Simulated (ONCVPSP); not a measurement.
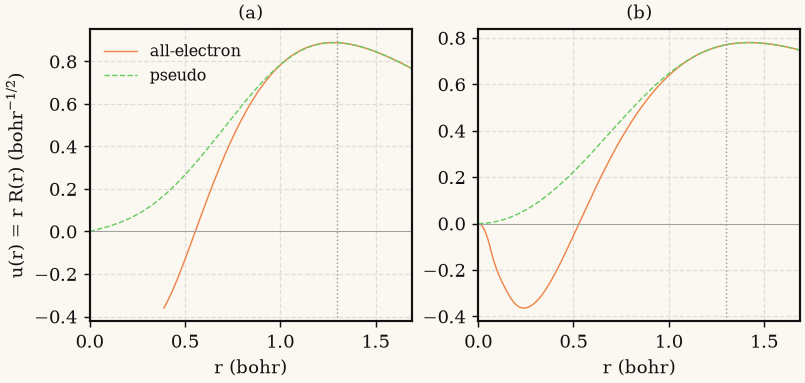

All-electron valence functions (solid) with their pseudo partners (dashed). Dotted lines mark the matching radii. The all-electron curves start outside the innermost oscillations, which aren't drawn.

ONCVPSP 4.0.1, PW91, scalar-relativistic. The levels are (a) -21.07 eV, (b) -8.92 eV.

Which element and which shells are these?

Answer. Chlorine (Cl), core [Ne], valence 3s1.5 3p5.5 (neutral): (a) 3s, (b) 3p.

Are the pseudo-waves norm-conserving?

Answer. Yes. The ONCV scheme keeps the all-electron norm inside the radius.

Run time: the ONCVPSP run behind this took 3.1 s of wall time on one thread (processor not recorded).
